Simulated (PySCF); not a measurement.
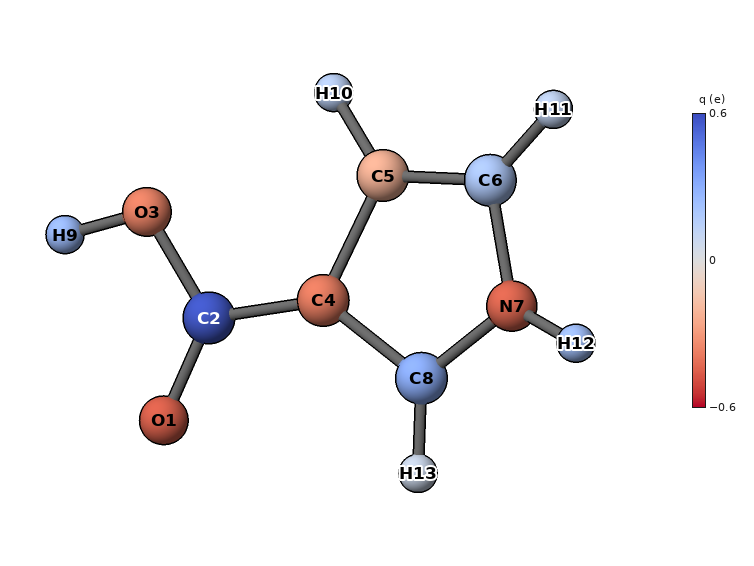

Atoms are coloured by their Mulliken charges. Geometry: a distorted geometry made from a computed GFN2-xTB structure, not a minimum. Properties computed with PBE0/pcSseg-1, gas phase (PySCF 2.14.0).

Give the Mulliken charges atom by atom.

```json
{"atom": "O1", "value (e)": "−0.44"}
{"atom": "C2", "value (e)": "0.55"}
{"atom": "O3", "value (e)": "−0.35"}
{"atom": "C4", "value (e)": "−0.37"}
{"atom": "C5", "value (e)": "−0.21"}
{"atom": "C6", "value (e)": "0.18"}
{"atom": "N7", "value (e)": "−0.42"}
{"atom": "C8", "value (e)": "0.29"}
{"atom": "H9", "value (e)": "0.24"}
{"atom": "H10", "value (e)": "0.13"}
{"atom": "H11", "value (e)": "0.11"}
{"atom": "H12", "value (e)": "0.22"}
{"atom": "H13", "value (e)": "0.07"}
```

Mulliken values depend strongly on the basis set and can even reverse the polarity of a bond.

Time and hardware: the PBE0/pcSseg-1 NMR shielding run behind this (13 atoms in its input) took 21 s (wall time) on one thread (processor not recorded).
